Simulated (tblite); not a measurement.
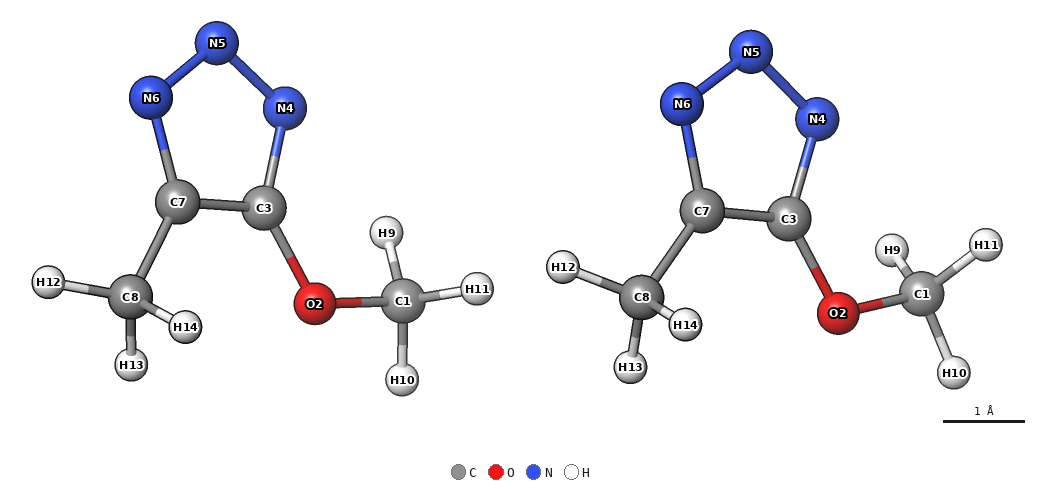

Two geometries of C$_{4}$H$_{6}$N$_{3}$O (charge −1), drawn at one scale. One is the start of a relaxation, the other its converged end. A ball-and-stick model, seen from a free direction.

Method: tblite, GFN2-xTB geometry optimisation, gas phase. 

> Which of the two is the end point?

The right one is the relaxed one. Over 78 geometry steps the energy falls by 4.96 kcal/mol. The atom that moves furthest after the best rigid fit is H11 (0.60 Å). By element the largest moves are H 0.60 Å, N 0.22 Å, O 0.15 Å, C 0.15 Å. Among the contacts that change: C8–H14 1.125 → 1.095 Å, C8–H13 1.121 → 1.092 Å, C1–O2 1.423 → 1.396 Å, C1–H9 1.115 → 1.097 Å. Among the angles between lasting bonds that change: C1–O2–C3 119.5° → 112.6°, C3–C7–C8 124.0° → 129.8°, N6–C7–C8 129.9° → 124.4°. Groups turn about C1–O2 by about 25°.
